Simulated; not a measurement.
System: C11H11Cl2NRu.

The calculation's input:

```
crystal:
  periodic: [false, false, false]
  atoms:
    - {symbol: Ru, position_ang: [0.687778, 0.938424, 0.332659]}
    - {symbol: C, position_ang: [-0.290956, -0.081553, 1.962177]}
    - {symbol: C, position_ang: [1.114978, -0.354820, 2.064276]}
    - {symbol: C, position_ang: [2.024900, 0.745428, 2.027076]}
    - {symbol: C, position_ang: [1.554682, 2.099718, 1.976282]}
    - {symbol: C, position_ang: [0.146599, 2.337933, 1.897895]}
    - {symbol: C, position_ang: [-0.794140, 1.259636, 1.931890]}
    - {symbol: H, position_ang: [-0.996079, -0.921863, 1.854259]}
    - {symbol: H, position_ang: [1.488803, -1.388811, 2.050352]}
    - {symbol: H, position_ang: [3.103267, 0.547572, 1.936789]}
    - {symbol: H, position_ang: [2.264925, 2.929906, 1.863757]}
    - {symbol: H, position_ang: [-0.214880, 3.359425, 1.708177]}
    - {symbol: H, position_ang: [-1.869983, 1.453649, 1.815754]}
    - {symbol: Cl, position_ang: [2.609807, 0.593171, -1.035559]}
    - {symbol: Cl, position_ang: [-0.031796, 2.610024, -1.206975]}
    - {symbol: N, position_ang: [-0.245073, -0.407195, -0.989183]}
    - {symbol: C, position_ang: [-1.483371, -0.148387, -1.468721]}
    - {symbol: C, position_ang: [-2.167811, -1.065106, -2.274008]}
    - {symbol: C, position_ang: [-1.551722, -2.280841, -2.602237]}
    - {symbol: C, position_ang: [-0.260023, -2.530192, -2.118124]}
    - {symbol: C, position_ang: [0.366413, -1.568413, -1.318346]}
    - {symbol: H, position_ang: [-1.889174, 0.843132, -1.217748]}
    - {symbol: H, position_ang: [-3.171958, -0.812184, -2.643264]}
    - {symbol: H, position_ang: [-2.067537, -3.019778, -3.234160]}
    - {symbol: H, position_ang: [0.274879, -3.459353, -2.361808]}
    - {symbol: H, position_ang: [1.397482, -1.679525, -0.951208]}
basis:
  gaussian: {orbitals: def2-TZVP, fitting: {mean_field: def2-universal-jkfit}, initial_orbitals: start.molden}
hamiltonian: {xc: pbe0, dispersion: d4}
scf: {omitted_lower_state_checks: [starts]}
output: {orbitals: {seedname: orbitals}}
```

Launched as:

```sh
dft run in.yaml --threads 2 --pin off --events-out ev --progress --plain --max-ram 32768MiB --backend cuda --devices 0, --max-vram 18GiB
```

Geometry: PBE-D4/def2-SVP; core potentials replace the inner electrons of Ru.

These are results of RKS PBE0-D4/def2-TZVP, not measurements.

Q: What can the converged electron density and electron localisation function tell about the bonding?

A: C–N (1.35 Å): the density is about 2.4 e/Å³ at the midpoint; the ELF peaks at about 0.95 between the atoms; localised, covalent bonding.
C–C (1.40 Å): ρ is about 2.1 e/Å³ halfway; the ELF peaks at about 0.95 between the atoms (a covalent bond).
Ru–N (2.10 Å): ρ is about 0.66 e/Å³ halfway; the ELF peaks at about 0.95 in the valence shell of N, 0.6 Å from its nucleus, and is about 0.20 at the midpoint.
C–H (1.10 Å): the density is about 2.1 e/Å³ at the midpoint; the ELF climbs to about 1 towards the hydrogen, as it does in any bond to H; an ordinary covalent bond to hydrogen.

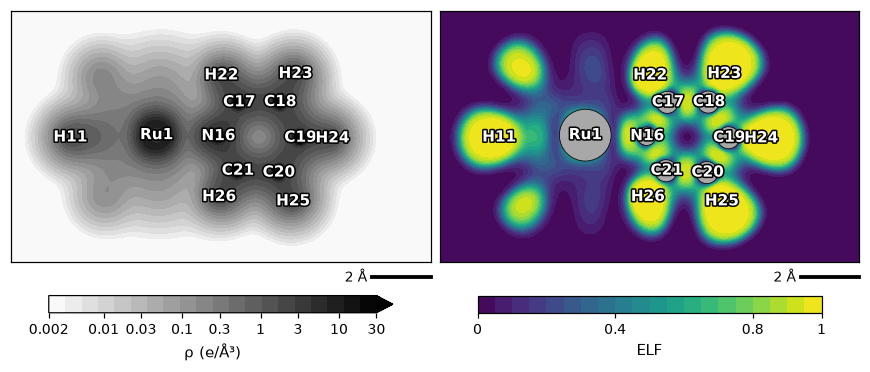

Computed electron density and electron localisation function on the plane of atoms C18, C19 and C20, in this order. Grey discs cover the atomic cores in the ELF map. 

Timing: the PBE0-D4/def2-TZVP single point behind this (26 atoms in its input) took 6 s of wall time on one NVIDIA H100 GPU, with 2 threads of AMD EPYC 7R13. The host and GPU were shared, and the program was a development build.
